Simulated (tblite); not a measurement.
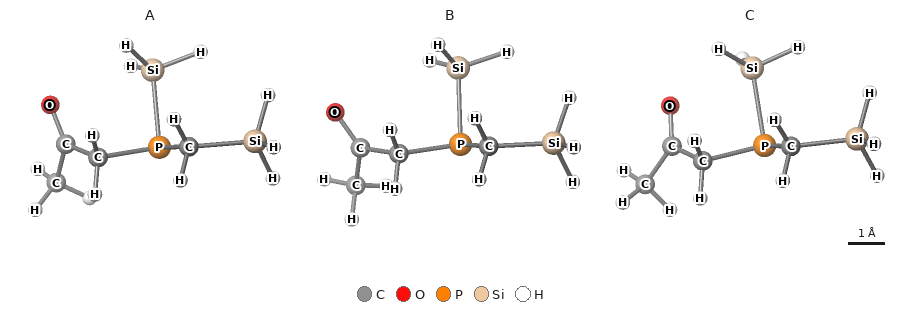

3 geometries from one relaxation of C4H13OPSi2, in shuffled order. Style: ball-and-stick. Shown at a tilt.

Level of theory: GFN2-xTB geometry optimisation, gas phase in tblite. 

**Order the frames from highest to lowest energy.**

B, A, C. They are steps 0, 109, 177, at +26.7 kJ/mol, +1.88 kJ/mol relative to the last. Over 177 geometry steps the energy falls by 26.7 kJ/mol. The largest move after the best rigid fit is that of the O atom, 1.15 Å. Largest moves by element: O 1.15 Å, H 1.03 Å, C 0.38 Å, Si 0.19 Å, P 0.15 Å. Among the contacts that change: O–Si 3.734 → 2.673 Å, C–Si 1.864 → 1.904 Å, H–Si 1.488 → 1.454 Å, C–P 1.857 → 1.889 Å. Among the angles between lasting bonds that change: C–C–P 118.7° → 106.5°, C–C–H 106.5° → 112.6°, P–Si–H 107.2° → 113.2°. Among other motions, groups turn about C–C by about 45°.

The GFN2-xTB geometry optimisation behind this (21 atoms in its input) took 1.1 s of wall time on one thread of AMD EPYC 9R45, with a peak memory of 0.18 GiB. The host was shared, so the time is rough.
